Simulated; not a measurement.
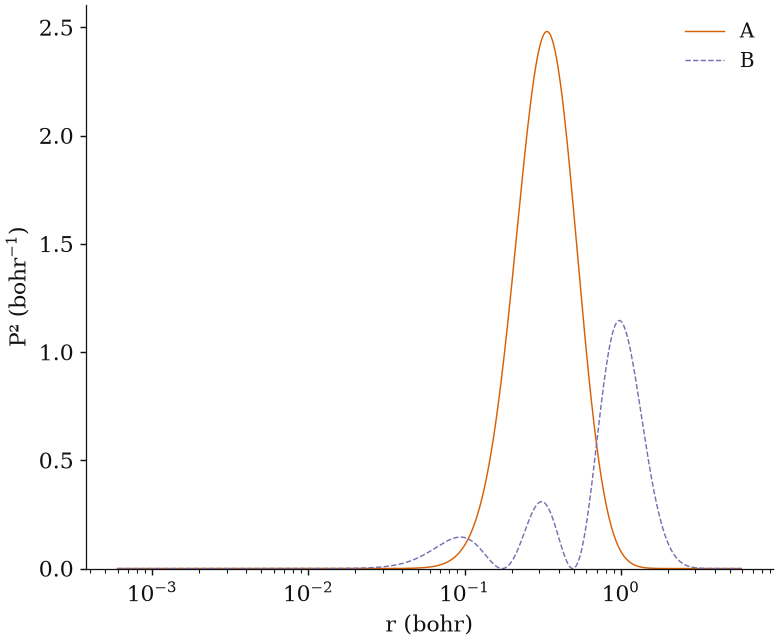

Po⁴⁺ (Z = 84, 80 electrons) in the configuration [Xe] 4f14 5d10 6s2. Theory: Dirac Kohn-Sham, PBE, spin-unpolarised, spherical densities, finite nucleus (computed with the in-house radial solver).

```
Z 84
configuration [Hg]
relativity Dirac
functional pbe,pbe
spin unpolarised
j_filling energy
nucleus finite rms 5.5628 fm
c 137.035999084
```

The plot shows the radial probability densities P² (large components) of 4f7/2 and 5d3/2.

Q: Which curve belongs to which orbital?

Answer: A is 4f7/2; B is 5d3/2. 4f7/2: outer maximum at 0.337 bohr, ⟨r⟩ = 0.432 bohr, 0 nodes, eigenvalue −210.9 eV; 5d3/2: outer maximum at 0.980 bohr, ⟨r⟩ = 1.14 bohr, 2 nodes, eigenvalue −75.5 eV.

Cost: the run behind this needed 0.12 s of wall time on one thread (processor not recorded).
